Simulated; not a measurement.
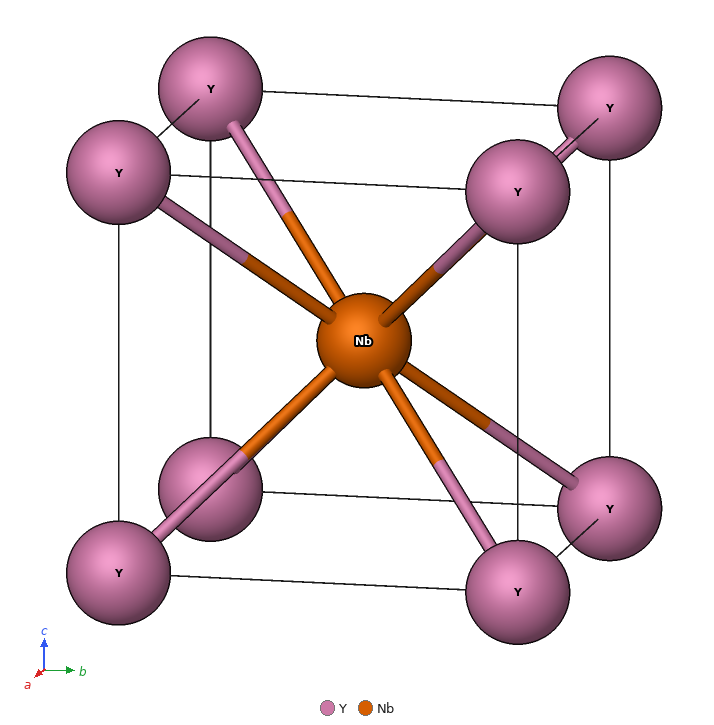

Ball-and-stick drawing of the structure, looking slightly off an axis. Thin lines show the conventional unit cell, with boundary atoms drawn in all their periodic places. Cell: a = 3.61 Å, b = 3.61 Å, c = 3.61 Å, α = 90.00°, β = 90.00°, γ = 90.00°.

Its origin is a structure type filled with these elements by a generator (whether the compound takes this form wasn't checked). Earlier steps of the study may have refined or changed the cell and positions. A calculation with the program used it as input.

Q: Describe the crystal.

A: The formula is YNb. The structure has Pm-3m (No. 221) symmetry and a primitive cubic lattice. The arrangement is known as caesium chloride (CsCl, B2) type. It has 2 atoms to the cell (1 Y, 1 Nb). Each Y is bonded to eight Nb in a cubic arrangement at about 3.1 Å. The coordination shell of Nb holds eight Y in a cubic arrangement at about 3.1 Å. The bonds build a three-dimensional framework.

Calculation details: DFT PBE, scalar-relativistic, plane waves, PAW; a basis cut at 420 eV, the zone sampled with 16×16×16 points, Gaussian smearing of 0.1 eV, no spin polarisation.

Q: What is the band gap, if any?

A: A metal: bands cross the Fermi level.

Q: Predict the Bader charges.

A: Y +0.97 e; Nb -0.97 e.

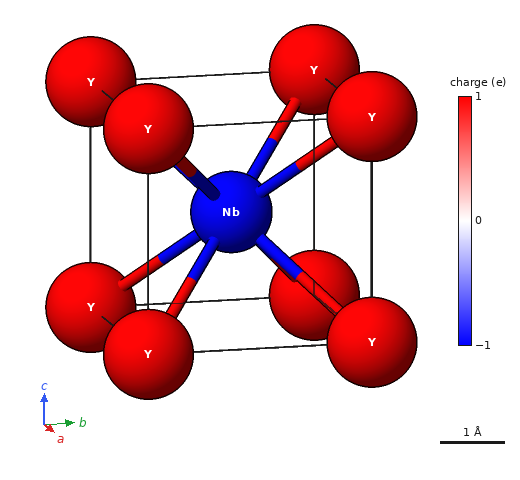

The atoms coloured by those charges. The run's cell of 2 atoms is drawn.

Q: Can this geometry be taken as optimised?

A: Yes. All forces vanish to within 0.01 eV/Å. The pressure is 0.0 GPa, close to zero.

The PBE single point behind this (2 atoms in its input) took 39 s of wall time on one thread of Arm Neoverse N1, with a peak memory of 0.42 GiB. Command: `dft run input.yaml --threads 1 --pin off --max-ram 2048MiB --backend cpu --events-out ev --progress --plain --runs-dir out`. The host was shared, and the program was a development build.
